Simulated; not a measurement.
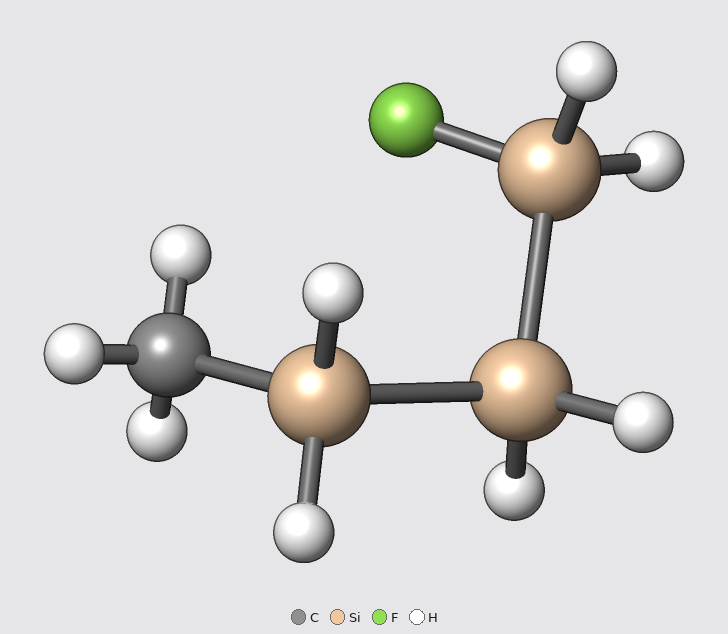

Figure made from data computed with an electronic-structure code.

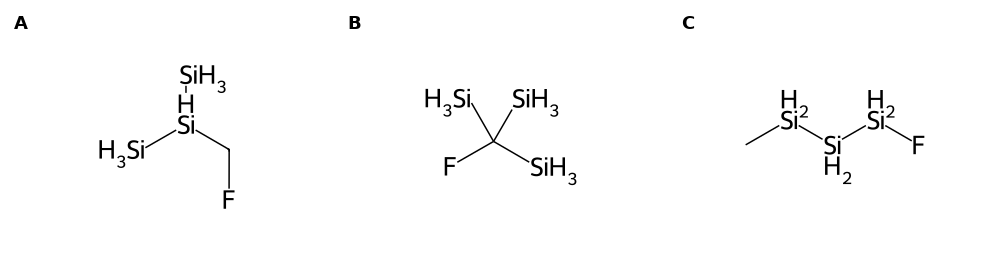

### Which structural formula matches the 3D model?

C, `C[SiH2][SiH2][SiH2]F`.

Timing: 3 timed runs behind this took 10 to 36 s of wall time each, on 2 threads of AMD EPYC 7R13, plus one NVIDIA H100 GPU for 2 of the runs. Shared hosts and GPUs; development build.
